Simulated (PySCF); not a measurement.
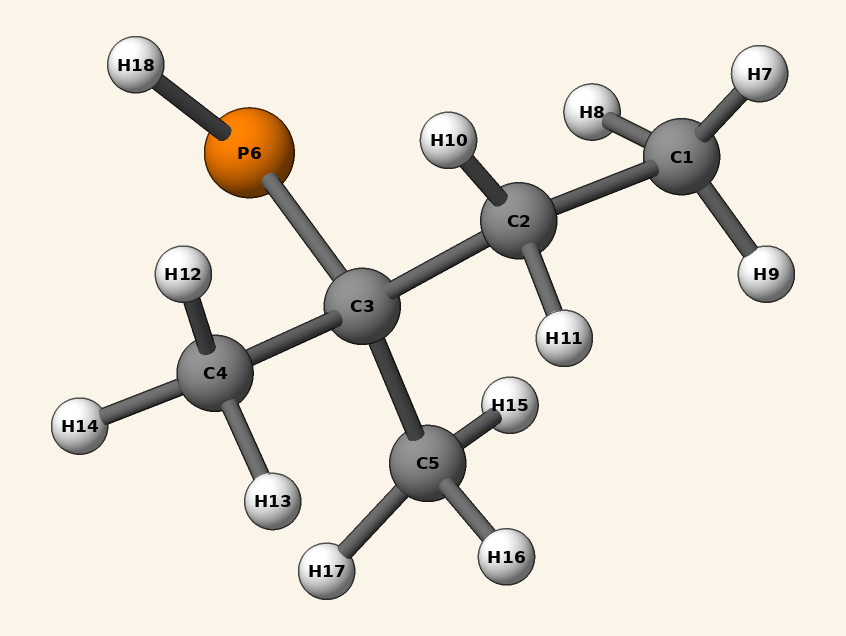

The questions are on isotropic NMR shieldings of the C atoms. The species has charge −1 and is a spin singlet. Geometry: a frame of a GFN2-xTB molecular-dynamics simulation, not a minimum. Level of theory: GIAO PBE0/pcSseg-1 NMR shielding, non-relativistic, gas phase (PySCF 2.14.0).

List the isotropic NMR shieldings of the C atoms.

```json
{"atom": "C1", "σ (ppm)": "182.3"}
{"atom": "C2", "σ (ppm)": "140.2"}
{"atom": "C3", "σ (ppm)": "153.9"}
{"atom": "C4", "σ (ppm)": "136.9"}
{"atom": "C5", "σ (ppm)": "143.5"}
```

Time and hardware: the PBE0/pcSseg-1 NMR shielding run behind this (18 atoms in its input) needed 54 s on one thread (processor not recorded).
